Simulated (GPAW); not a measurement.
**Work function of 2H-MoOS monolayer at several levels**

Wanted: work functions and dipole of 2H-MoOS monolayer, with the cost of each level. Where a layer proves gapped, the work function hangs on where the smearing puts the Fermi level, and the band edges take its place.

Program: GPAW 26.7.0. Level of theory: GPAW, PAW setups; layer in a repeated cell with vacuum, relaxation of atoms and in-plane cell, in the first sound run; inputs show where later runs differ. Results are calculated unless marked as measured.

**1. The structure**

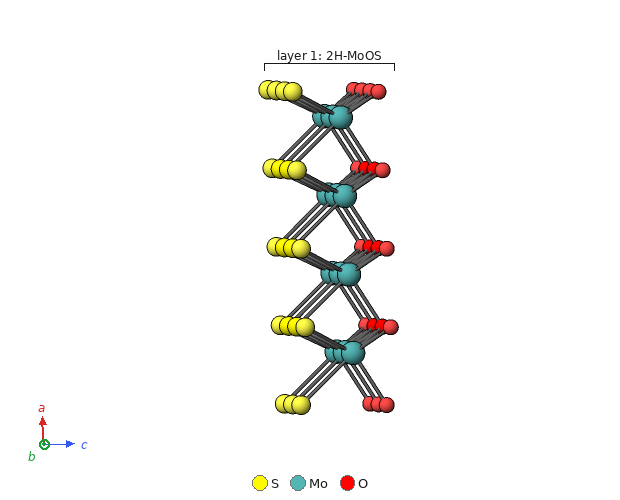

The starting structure, seen from the side, with the c axis across the page (sulfur yellow, molybdenum teal, oxygen red). 3×2×1 cells are drawn. Some periodic images of atoms are drawn too.

The cell holds 3 atoms: 1 S, 1 Mo and 1 O. Its edges and angles: a = 3.004 Å, b = 3.004 Å, c = 20.862 Å, α = 90.0°, β = 90.0°, γ = 120.0°. Vacuum lies along c.

**2. Relaxing the atoms**

The atoms are relaxed first, since the surface dipole, and with it the work function, follows the positions of the outer layers.

File run.py:

```python
import json
import numpy as np
from ase import Atoms
from ase.filters import FrechetCellFilter
from ase.optimize import BFGS
from gpaw import GPAW, PW

slab = Atoms(
    ['S', 'Mo', 'O'],
    positions=[
        [-0.00000, 1.73427, 9.00000],
        [0.00000, 0.00000, 10.73903],
        [-0.00000, 1.73427, 11.86182]],
    cell=[[3.00385, 0.0, 0.0], [-1.50193, 2.60141, 0.0], [0.0, 0.0, 20.8618]],
    pbc=[True, True, True])

slab.calc = GPAW(mode=PW(600), xc='PBE', kpts={'size': (12, 12, 1), 'gamma': True},
                 occupations={'name': 'fermi-dirac', 'width': 0.05}, nbands='160%',
                 convergence={'density': 1e-05}, maxiter=200,
                 symmetry={'tolerance': 1e-3}, txt='slab.txt')
result = {}
# The in-plane cell is free; stress needs a cell that repeats along all three vectors
path = []
opt = BFGS(FrechetCellFilter(slab, mask=[1, 1, 0, 0, 0, 1]), maxstep=0.2)
opt.attach(lambda: path.append((slab.get_potential_energy(), slab.positions.tolist(), slab.get_forces().tolist())))
result['relaxed'] = bool(opt.run(fmax=0.02, steps=45))
result['path'] = path
result['cell'] = slab.cell.tolist()
print('in-plane lattice', slab.cell.cellpar().round(4)[[0, 1, 5]])
energy = slab.get_potential_energy()
fermi = slab.calc.get_fermi_level()
v = slab.calc.get_electrostatic_potential().mean((0, 1)) - fermi
n = slab.calc.get_pseudo_density().mean((0, 1))
L = slab.cell[2, 2]
z = np.arange(len(v)) * L / len(v)
low, high = slab.positions[:, 2].min(), slab.positions[:, 2].max()
below, above = np.interp([low - 6.8, high + 6.8], z, v)
slopes = [np.interp(x, z, np.gradient(v, z)) for x in (low - 6.8, high + 6.8)]
eps = np.array([[slab.calc.get_eigenvalues(k, s) for k in range(len(slab.calc.get_ibz_k_points()))]
                for s in range(slab.calc.get_number_of_spins())]) - fermi
top, bottom = eps[eps < 0].max(), eps[eps > 0].min()
dipole = slab.get_dipole_moment()[2]
print(f'energy {energy:.4f} eV, Fermi level {fermi:.4f} eV, dipole {dipole:.5f} e A')
print(f'potential 6.8 A off the faces, from the Fermi level: lower {below:.4f} eV, upper {above:.4f} eV')
print(f'slope of the potential there: lower {slopes[0]:.5f}, upper {slopes[1]:.5f} eV/A')
print(f'nearest levels on the mesh: {top:.4f} and {bottom:.4f} eV')
print('magnetic moment', round(slab.get_magnetic_moment(), 3))
result.update(energy=energy, fermi=fermi, dipole=dipole, below=below, above=above, slopes=slopes, edges=[top, bottom],
              z=z.tolist(), v=v.tolist(), n=n.tolist(), positions=slab.positions.tolist(),
              forces=slab.get_forces(apply_constraint=False).tolist(), moments=slab.get_magnetic_moments().tolist())
json.dump(result, open('result.json', 'w'))
```

Launch:

```bash
> OMP_NUM_THREADS=1 OPENBLAS_NUM_THREADS=1 python run.py
```

The program printed:

```text
Step          Energy          fmax
BFGS:    0      -24.296398        2.016841
BFGS:    1      -24.374424        0.971182
BFGS:    2      -24.396232        0.396752
BFGS:    3      -24.398533        0.219875
BFGS:    4      -24.398785        0.007255
in-plane lattice [  2.9827   2.9827 120.0001]
energy -24.3988 eV, Fermi level -1.4816 eV, dipole -0.09815 e A
potential 6.8 A off the faces, from the Fermi level: lower 5.0017 eV, upper 5.4955 eV
slope of the potential there: lower -0.11044, upper -0.11040 eV/A
nearest levels on the mesh: -0.5802 and 0.5991 eV
magnetic moment 0.0
```

Elapsed: 3 min, on 1 thread of Intel Xeon Platinum 8375C at 2.90GHz (Ice Lake), shared host; peak memory 0.31 GiB.

This run has no spin polarisation, although Mo can carry a moment.

Numbers from this step:

| Quantity | Value |
| --- | --- |
| dipole along the normal | -0.09815 e·Å |
| levels nearest the Fermi level on the mesh | -0.5802, 0.5991 eV from the Fermi level |

Table of electrostatic potential energy of an electron (without an applied field's), less the Fermi level, planar mean by z:

```
z (Å)  electrostatic potential energy of an electron (without an applied field's), less the Fermi level, planar mean (eV)
    0                                                                                                                5.25
    2                                                                                                                5.03
    4                                                                                                                4.81
    6                                                                                                                4.58
    8                                                                                                                2.35
   10                                                                                                               -9.09
   12                                                                                                               -8.11
   14                                                                                                                6.00
   16                                                                                                                5.79
   18                                                                                                                5.57
   20                                                                                                                5.35
```

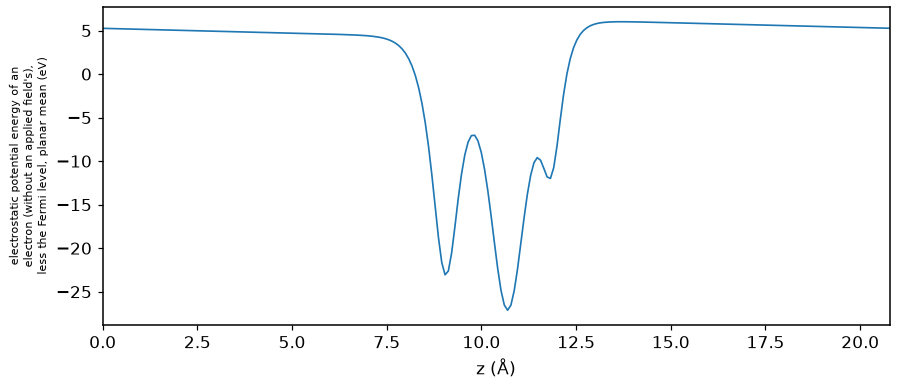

Electrostatic potential energy of an electron (without an applied field's), less the Fermi level, planar mean, plotted against z.

Table of pseudo valence density, planar mean by z:

```
z (Å)  pseudo valence density, planar mean (e/Å³)
    4                                           0
    6                                      2.0e-4
    8                                       0.112
   10                                       0.566
   12                                       0.861
   14                                      7.3e-4
   16                                           0
```

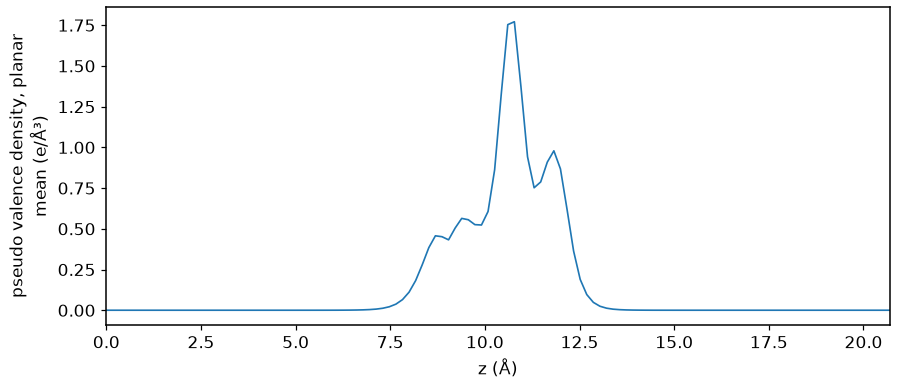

Pseudo valence density, planar mean, plotted against z.

The relaxation lowered the energy of the cell by 0.102 eV (energies extrapolated to zero smearing; the optimiser's log prints free energies). The largest force left on a free atom is 0.0059 eV/Å.

**3. Plane waves, PBE**

With the geometry fixed, the planar mean of the potential gives the vacuum level on each side.

This step: GPAW, PAW setups; slab in vacuum (GPAW 26.7.0).

The cell differs from the one that the last finished run ended in (c 20.862 → 20.789 Å).

run.py: that of step 2 with these lines changed.

```diff
@@ -3,4 +3,2 @@
 from ase import Atoms
-from ase.filters import FrechetCellFilter
-from ase.optimize import BFGS
 from gpaw import GPAW, PW
@@ -10,21 +8,14 @@
     positions=[
-        [-0.00000, 1.73427, 9.00000],
-        [0.00000, 0.00000, 10.73903],
-        [-0.00000, 1.73427, 11.86182]],
-    cell=[[3.00385, 0.0, 0.0], [-1.50193, 2.60141, 0.0], [0.0, 0.0, 20.8618]],
-    pbc=[True, True, True])
+        [-0.00000, 1.72208, 9.00000],
+        [0.00000, -0.00000, 10.63589],
+        [-0.00000, 1.72208, 11.78889]],
+    cell=[[2.98274, -0.0, 0.0], [-1.49137, 2.58313, 0.0], [0.0, 0.0, 20.7889]],
+    pbc=[True, True, False])
 
-slab.calc = GPAW(mode=PW(600), xc='PBE', kpts={'size': (12, 12, 1), 'gamma': True},
+slab.calc = GPAW(mode=PW(500), xc='PBE', kpts={'size': (12, 12, 1), 'gamma': True},
                  occupations={'name': 'fermi-dirac', 'width': 0.05}, nbands='160%',
                  convergence={'density': 1e-05}, maxiter=200,
+                 poissonsolver={'dipolelayer': 'xy'},
                  symmetry={'tolerance': 1e-3}, txt='slab.txt')
 result = {}
-# The in-plane cell is free; stress needs a cell that repeats along all three vectors
-path = []
-opt = BFGS(FrechetCellFilter(slab, mask=[1, 1, 0, 0, 0, 1]), maxstep=0.2)
-opt.attach(lambda: path.append((slab.get_potential_energy(), slab.positions.tolist(), slab.get_forces().tolist())))
-result['relaxed'] = bool(opt.run(fmax=0.02, steps=45))
-result['path'] = path
-result['cell'] = slab.cell.tolist()
-print('in-plane lattice', slab.cell.cellpar().round(4)[[0, 1, 5]])
 energy = slab.get_potential_energy()
```

The program printed:

```text
energy -24.0488 eV, Fermi level -1.4852 eV, dipole -0.07760 e A
potential 6.8 A off the faces, from the Fermi level: lower 4.3630 eV, upper 6.1825 eV
slope of the potential there: lower -0.00074, upper 0.00055 eV/A
nearest levels on the mesh: -0.5777 and 0.5958 eV
magnetic moment 0.0
```

Wall time 27 s (1 thread); peak memory 0.21 GiB.

This step gave:

```
dipole along the normal                    : -0.07760 e·Å
levels nearest the Fermi level on the mesh : -0.5777, 0.5958 eV from the Fermi level
upper work function                        : 6.183 eV
lower work function                        : 4.363 eV
upper ionisation energy                    : 6.760 eV
```

Electrostatic potential energy of an electron (without an applied field's), less the Fermi level, planar mean against z:

```
z (Å)  electrostatic potential energy of an electron (without an applied field's), less the Fermi level, planar mean (eV)
    0                                                                                                                5.27
    2                                                                                                                4.36
    4                                                                                                                4.36
    6                                                                                                                4.36
    8                                                                                                                1.89
   10                                                                                                               -10.4
   12                                                                                                               -6.07
   14                                                                                                                6.17
   16                                                                                                                6.18
   18                                                                                                                6.18
   20                                                                                                                6.18
```

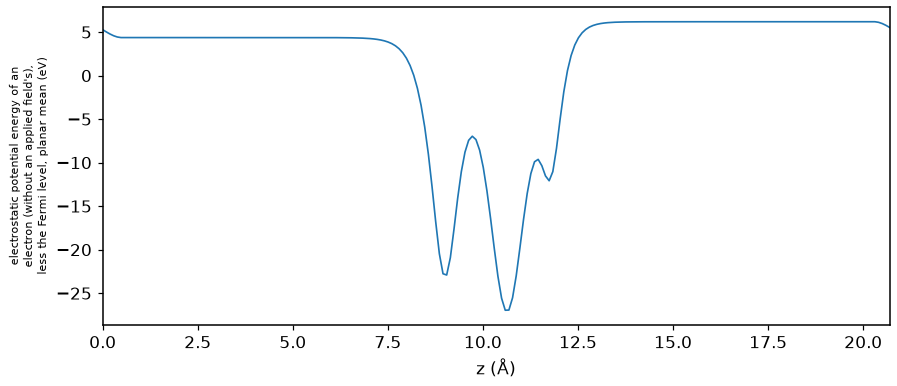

Electrostatic potential energy of an electron (without an applied field's), less the Fermi level, planar mean against z.

The pseudo valence density, planar mean by z:

```
z (Å)  pseudo valence density, planar mean (e/Å³)
    4                                           0
    6                                      2.5e-4
    8                                       0.137
   10                                       0.589
   12                                       0.776
   14                                      5.7e-4
   16                                           0
```

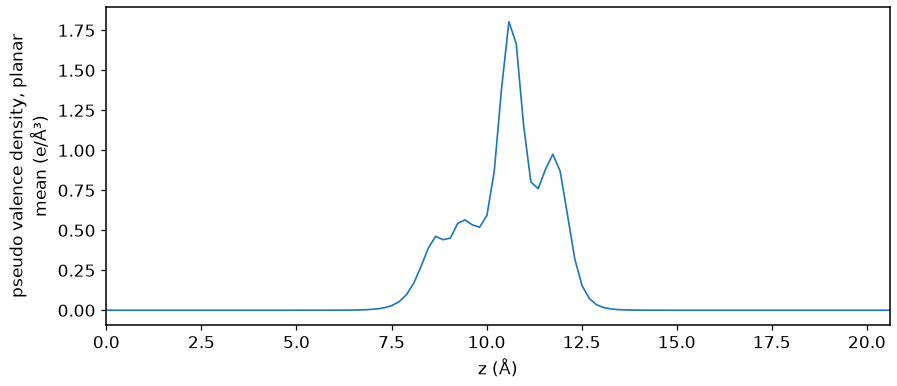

Pseudo valence density, planar mean against z.

The layer is gapped, so the Fermi level lies somewhere inside the gap, set by smearing and numerics, and these work functions are no property of the material; the band edges below the vacuum level are. The potential is flat to 7.4e-4 eV/Å where it is read, so the vacuum is wide enough.

**4. Self-consistent run: xc = "vdW-DF2"**

The same geometry under vdW-DF2, to see how far the functional moves the levels against the vacuum (the van der Waals functionals take revPBE setups).

run.py: that of step 3 with these lines changed.

```diff
@@ -14,3 +14,3 @@
 
-slab.calc = GPAW(mode=PW(500), xc='PBE', kpts={'size': (12, 12, 1), 'gamma': True},
+slab.calc = GPAW(mode=PW(500), xc='vdW-DF2', kpts={'size': (12, 12, 1), 'gamma': True},
                  occupations={'name': 'fermi-dirac', 'width': 0.05}, nbands='160%',
```

The program printed:

```text
energy -143.8097 eV, Fermi level -1.8690 eV, dipole -0.08350 e A
potential 6.8 A off the faces, from the Fermi level: lower 4.7811 eV, upper 6.7391 eV
slope of the potential there: lower -0.00073, upper 0.00055 eV/A
nearest levels on the mesh: -0.5906 and 0.6021 eV
magnetic moment 0.0
```

The job ended after 46 s (1 thread; peak memory 0.36 GiB).

This step gave:

```
dipole along the normal                    : -0.08350 e·Å
levels nearest the Fermi level on the mesh : -0.5906, 0.6021 eV from the Fermi level
upper work function                        : 6.739 eV
lower work function                        : 4.781 eV
upper ionisation energy                    : 7.330 eV
```

The electrostatic potential energy of an electron (without an applied field's), less the Fermi level, planar mean by z:

```
z (Å)  electrostatic potential energy of an electron (without an applied field's), less the Fermi level, planar mean (eV)
    0                                                                                                                5.76
    2                                                                                                                4.78
    4                                                                                                                4.78
    6                                                                                                                4.77
    8                                                                                                                2.12
   10                                                                                                               -10.6
   12                                                                                                               -5.78
   14                                                                                                                6.72
   16                                                                                                                6.74
   18                                                                                                                6.74
   20                                                                                                                6.74
```

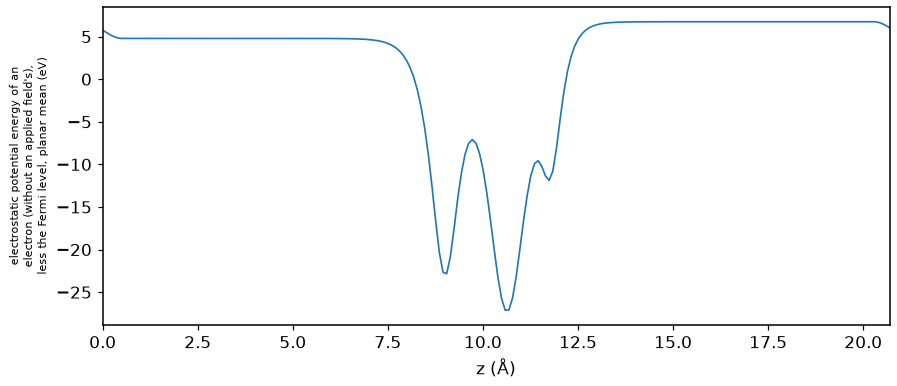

Electrostatic potential energy of an electron (without an applied field's), less the Fermi level, planar mean, plotted against z.

Table of pseudo valence density, planar mean by z:

```
z (Å)  pseudo valence density, planar mean (e/Å³)
    4                                      2.2e-6
    6                                      3.4e-4
    8                                       0.137
   10                                       0.583
   12                                       0.778
   14                                      7.1e-4
   16                                      2.9e-6
```

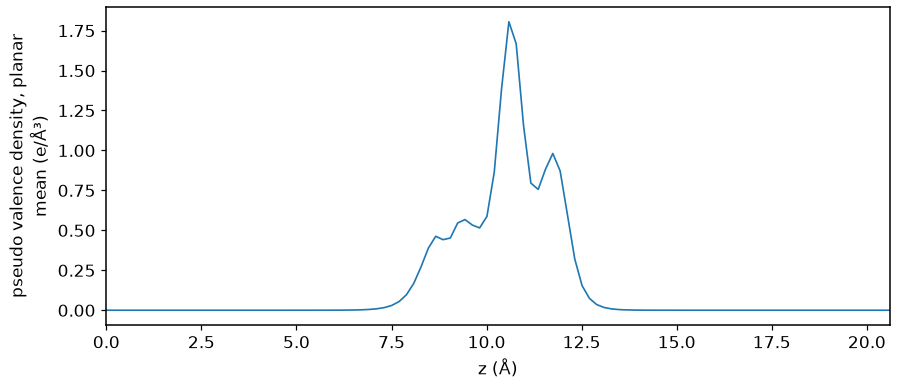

Pseudo valence density, planar mean, plotted against z.

Force by atom:

```
atom  x (eV/Å)  y (eV/Å)  z (eV/Å)  size
  S1      0.00      0.00     -0.96  0.96
 Mo2      0.00      0.00      0.34  0.34
  O3      0.00      0.00      1.07  1.07
```

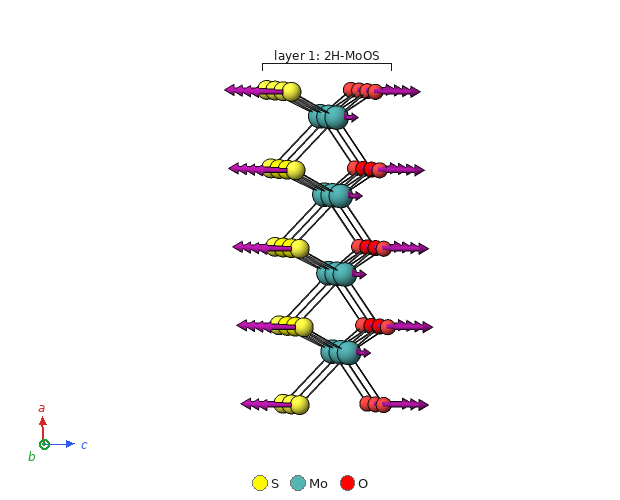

Force as arrows, the longest 1.07 eV/Å. 3×2×1 cells are drawn. Some periodic images of atoms are drawn too.

The highest filled level lies 0.591 eV under the Fermi level, so the ionisation energy from the upper face is 6.739 + 0.591 = 7.330 eV, against 6.760 eV in the base run.

**5. Self-consistent run: xc = "RPBE"**

The same geometry under RPBE, to see how far the functional moves the levels against the vacuum.

run.py: that of step 4 with these lines changed.

```diff
@@ -14,3 +14,3 @@
 
-slab.calc = GPAW(mode=PW(500), xc='vdW-DF2', kpts={'size': (12, 12, 1), 'gamma': True},
+slab.calc = GPAW(mode=PW(500), xc='RPBE', kpts={'size': (12, 12, 1), 'gamma': True},
                  occupations={'name': 'fermi-dirac', 'width': 0.05}, nbands='160%',
```

The program printed:

```text
energy -22.7577 eV, Fermi level -1.3776 eV, dipole -0.07609 e A
potential 6.8 A off the faces, from the Fermi level: lower 4.2670 eV, upper 6.0509 eV
slope of the potential there: lower -0.00073, upper 0.00054 eV/A
nearest levels on the mesh: -0.5784 and 0.5966 eV
magnetic moment 0.0
```

Wall time 25 s (1 thread); peak memory 0.21 GiB.

This step gave:

| Quantity | Value |
| --- | --- |
| dipole along the normal | -0.07609 e·Å |
| levels nearest the Fermi level on the mesh | -0.5784, 0.5966 eV from the Fermi level |
| upper work function | 6.051 eV |
| lower work function | 4.267 eV |
| upper ionisation energy | 6.629 eV |

The highest filled level lies 0.578 eV under the Fermi level, so the ionisation energy from the upper face is 6.051 + 0.578 = 6.629 eV, against 6.760 eV in the base run.

**6. OptPBE vdW: xc = "optPBE-vdW"**

The same geometry under optPBE-vdW, to see how far the functional moves the levels against the vacuum (the van der Waals functionals take revPBE setups).

run.py: that of step 5 with these lines changed.

```diff
@@ -14,3 +14,3 @@
 
-slab.calc = GPAW(mode=PW(500), xc='RPBE', kpts={'size': (12, 12, 1), 'gamma': True},
+slab.calc = GPAW(mode=PW(500), xc='optPBE-vdW', kpts={'size': (12, 12, 1), 'gamma': True},
                  occupations={'name': 'fermi-dirac', 'width': 0.05}, nbands='160%',
```

The program printed:

```text
energy -45.1812 eV, Fermi level -1.7220 eV, dipole -0.07993 e A
potential 6.8 A off the faces, from the Fermi level: lower 4.6175 eV, upper 6.4916 eV
slope of the potential there: lower -0.00076, upper 0.00056 eV/A
nearest levels on the mesh: -0.5820 and 0.5969 eV
magnetic moment 0.0
```

It took 42 s on 1 thread; peak memory 0.36 GiB.

This step gave:

```yaml
dipole_along_the_normal: -0.07993 e·Å
levels_nearest_the_fermi_level_on_the_mesh: -0.5820, 0.5969 eV from the Fermi level
upper_work_function: 6.492 eV
lower_work_function: 4.618 eV
upper_ionisation_energy: 7.074 eV
```

The highest filled level lies 0.582 eV under the Fermi level, so the ionisation energy from the upper face is 6.492 + 0.582 = 7.074 eV, against 6.760 eV in the base run.

**7. Self-consistent run: xc = "revPBE"**

The same geometry under revPBE, to see how far the functional moves the levels against the vacuum.

run.py: that of step 6 with these lines changed.

```diff
@@ -14,3 +14,3 @@
 
-slab.calc = GPAW(mode=PW(500), xc='optPBE-vdW', kpts={'size': (12, 12, 1), 'gamma': True},
+slab.calc = GPAW(mode=PW(500), xc='revPBE', kpts={'size': (12, 12, 1), 'gamma': True},
                  occupations={'name': 'fermi-dirac', 'width': 0.05}, nbands='160%',
```

The program printed:

```text
energy -22.9644 eV, Fermi level -1.3825 eV, dipole -0.07627 e A
potential 6.8 A off the faces, from the Fermi level: lower 4.2645 eV, upper 6.0526 eV
slope of the potential there: lower -0.00074, upper 0.00054 eV/A
nearest levels on the mesh: -0.5761 and 0.5949 eV
magnetic moment 0.0
```

Elapsed: 30 s, on 1 thread; peak memory 0.21 GiB.

This step gave:

| Item | Value |
| --- | --- |
| dipole along the normal | -0.07627 e·Å |
| levels nearest the Fermi level on the mesh | -0.5761, 0.5949 eV from the Fermi level |
| upper work function | 6.053 eV |
| lower work function | 4.265 eV |
| upper ionisation energy | 6.629 eV |

The highest filled level lies 0.576 eV under the Fermi level, so the ionisation energy from the upper face is 6.053 + 0.576 = 6.629 eV, against 6.760 eV in the base run.

(Part 1 of 2 ends here.)

[Logs are printed without paths, hosts, clocks, repeated set-up lines and the standing remarks that a program may print on its own settings, such as how far it seeks lower states.]

[Hosts, paths, dates, database ids (printed as entryN), source tags and the programs' standing remarks are cut or masked in the printed files.]
